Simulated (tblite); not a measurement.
Energy and gradient calculation of C2H4GeO

- system: C2H4GeO
- method: GFN2-xTB, U-SCC (tblite 0.8.0)

The geometry comes from this level: GFN2-xTB.

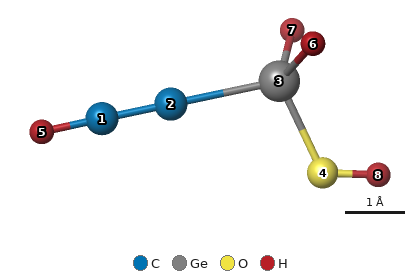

Fig. 1: The input geometry (ball-and-stick view, seen on its broad side; atoms are numbered from 1 in the order of the input). Sticks mark near contacts. Bond lengths as drawn: C–C 1.20 Å, C–Ge 1.89 Å, C–H 1.05 Å, Ge–H 1.51 Å, Ge–O 1.74 Å and H–O 0.95 Å.

**Results in brief**

```json
{"quantity": "outcome", "value": "converged"}
{"quantity": "total energy", "value": "−12.246792 hartree"}
{"quantity": "basis functions", "value": "25"}
{"quantity": "largest force", "value": "0.025 eV/Å"}
{"quantity": "HOMO", "value": "−11.43 eV"}
{"quantity": "LUMO", "value": "−5.29 eV"}
{"quantity": "dipole moment", "value": "1.24 D"}
{"quantity": "hardware", "value": "1 thread of Intel Xeon @ 2.50GHz (Skylake/Cascade Lake), 189 GiB of memory available, shared host"}
{"quantity": "peak memory", "value": "0.067 GiB"}
```

**Input (xtb_job.py)**
```python
import json
import numpy as np
from tblite.interface import Calculator
from tblite.interface import symbols_to_numbers

symbols = list(map(str, np.loadtxt("molecule.xyz", skiprows=2, usecols=0, dtype=str, ndmin=1)))
numbers = np.array(symbols_to_numbers(symbols))
positions = np.loadtxt("molecule.xyz", skiprows=2, usecols=(1, 2, 3), ndmin=2) / 0.529177210903

xtb = Calculator("GFN2-xTB", numbers, positions, charge=0, uhf=0)
xtb.set("accuracy", 0.1)
xtb.add("spin-polarization", 1.0)
sp = xtb.singlepoint()

print(f"total energy: {sp.get('energy'):.8f} Eh")
eps = np.atleast_2d(sp.get("orbital-energies")) * 27.211386
occ = np.atleast_2d(sp.get("orbital-occupations"))
filled = occ.sum(axis=0) if eps.shape[0] == 1 else occ[0]
homo = np.nonzero(filled > 0.5)[0].max()
print(f"HOMO {eps[0, homo]:.4f} eV")
if homo + 1 < eps.shape[1]:
    print(f"LUMO {eps[0, homo + 1]:.4f} eV, gap {eps[0, homo + 1] - eps[0, homo]:.4f} eV")
mu = sp.get("dipole") * 2.541746
print(f"dipole: {np.linalg.norm(mu):.4f} D, components " + " ".join(f"{c:.4f}" for c in mu))
q = sp.get("charges")
g = sp.get("gradient")
print("atom     charge      dE/dx        dE/dy        dE/dz   (Eh/bohr)")
for i, s in enumerate(symbols):
    print(f"{s:<2}{i + 1:<3} {q[i]:9.4f} {g[i, 0]:12.7f} {g[i, 1]:12.7f} {g[i, 2]:12.7f}")
print(f"gradient norm {np.linalg.norm(g):.6f} Eh/bohr")
out = {k: np.asarray(sp.get(k)).tolist() for k in ("energy", "gradient", "charges", "dipole", "orbital-energies", "orbital-occupations")}
out.update(symbols=symbols, positions=(positions * 0.529177210903).tolist())
json.dump(out, open("results.json", "w"))
```

**File molecule.xyz**
```
8

C     -0.650690     1.884540    -1.202990
C     -0.193100     0.989860    -0.542210
Ge     0.533430    -0.428930     0.482390
O     -0.671350    -1.679060     0.394080
H     -1.060790     2.667030    -1.776700
H      0.724650    -0.011410     1.917540
H      1.821130    -0.923060    -0.124450
H     -0.503290    -2.498970     0.852320
```

Launch command:
```bash
python xtb_job.py
```

**What the program printed**
```
------------------------------------------------------------
  cycle        total energy    energy error   density error
------------------------------------------------------------
      1     -12.17119963473  -1.2348770E+01   2.5132387E-01
      2     -12.21014127198  -3.8941637E-02   1.1323113E-01
      3     -12.20941818423   7.2308775E-04   8.9623171E-02
      4     -12.24156271023  -3.2144526E-02   3.4721844E-02
      5     -12.23805161921   3.5110910E-03   2.2644875E-02
      6     -12.24673630936  -8.6846901E-03   6.2688623E-03
      7     -12.24653457847   2.0173089E-04   6.7970314E-03
      8     -12.24679140389  -2.5682543E-04   5.1295248E-04
      9     -12.24679163337  -2.2947939E-07   2.1115735E-04
     10     -12.24679164553  -1.2151132E-08   2.0244408E-04
     11     -12.24679172625  -8.0728082E-08   2.9656454E-05
     12     -12.24679172868  -2.4240574E-09   4.6621245E-06
     13     -12.24679172870  -2.1662672E-11   1.0360985E-06
------------------------------------------------------------

 total:                                   0.012 sec
total energy: -12.24679173 Eh
HOMO -11.4271 eV
LUMO -5.2936 eV, gap 6.1335 eV
dipole: 1.2399 D, components 0.8171 -0.6084 0.7068
atom     charge      dE/dx        dE/dy        dE/dz   (Eh/bohr)
C 1     -0.0732    0.0001365    0.0001221   -0.0002854
C 2     -0.0537   -0.0000493   -0.0001031    0.0003153
Ge3      0.2258   -0.0002464   -0.0003500   -0.0000673
O 4     -0.4470    0.0003112    0.0003746    0.0000064
H 5      0.0869   -0.0001104    0.0000411    0.0000138
H 6     -0.0214   -0.0000138    0.0000017   -0.0000213
H 7     -0.0213   -0.0000129    0.0000185   -0.0000044
H 8      0.3039   -0.0000150   -0.0001050    0.0000429
gradient norm 0.000825 Eh/bohr
```

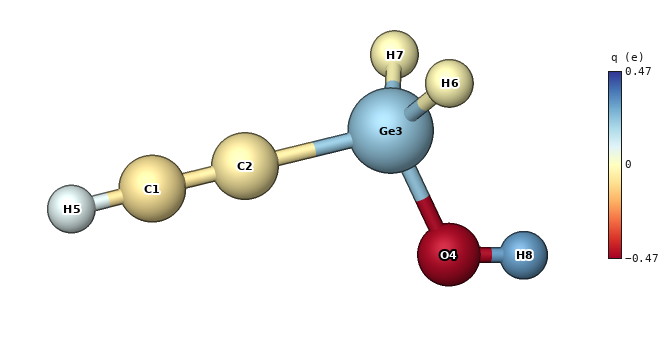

Fig. 2: Mulliken charges, as the colour of each atom (ball-and-stick view, seen at a tilt; atoms are numbered from 1 in the order of the input). By element: C −0.07 to −0.05, Ge +0.23, O −0.45 and H −0.02 to +0.30 e.

Timing: the tblite run behind this (8 atoms in its input) took 0.37 s of wall time on one thread of Intel Xeon at 2.5 GHz (Skylake/Cascade Lake). The machine was shared, so the time is rough.
